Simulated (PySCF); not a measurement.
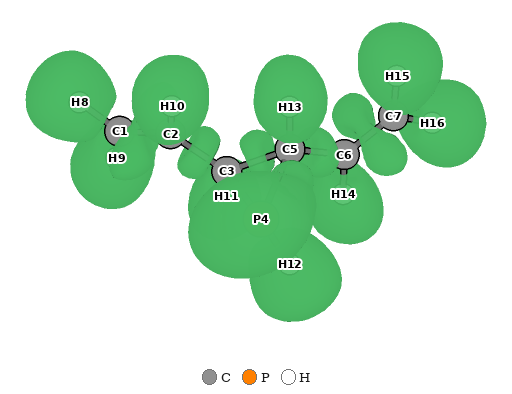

C6H9P. Isosurface of the electron localisation function at 0.75 (green), seen across its widest extent. Core shells and regions of very low density are left out.

Geometry: PBE0-D3(BJ)/def2-SVP.

The calculation used PBE0/pcSseg-1, SCF density, gas phase, non-relativistic (PySCF 2.14.0).

```xyz
16

C    -2.9361    0.4569   -0.9814
C    -1.8712    0.7399   -0.2265
C    -0.9425   -0.2607    0.3266
P    -0.4499   -0.0934    2.1392
C     0.5022    0.0863    0.5296
C     1.5528   -0.8782    0.1683
C     2.7828   -0.5577   -0.2430
H    -3.5874    1.2478   -1.3592
H    -3.1928   -0.5737   -1.2461
H    -1.6505    1.7868    0.0178
H    -1.1361   -1.2898    0.0037
H    -0.1549   -1.4834    2.3048
H     0.7600    1.1336    0.3299
H     1.2746   -1.9362    0.2591
H     3.1033    0.4838   -0.3434
H     3.5131   -1.3306   -0.4929
```

> Where are the electrons localised?

At this value the surface marks out five regions between bonded C–C atoms (shared pairs), nine regions around hydrogen nuclei and one region on P in which the atom's valence shell and bonds are merged.

Values along some short contacts:
C–C (1.34 Å): the ELF peaks at about 0.90 between the atoms: a multiple bond. C–P (1.88 Å): the ELF peaks at about 0.85 between the atoms; localised, covalent bonding.

Timing: a run of the PBE0/pcSseg-1 NMR shielding calculation behind this (16 atoms in its input) took 30 s (wall time) on one thread of Arm Neoverse V2, with a peak memory of 0.8 GiB. The host was shared with other jobs, which can slow a run.
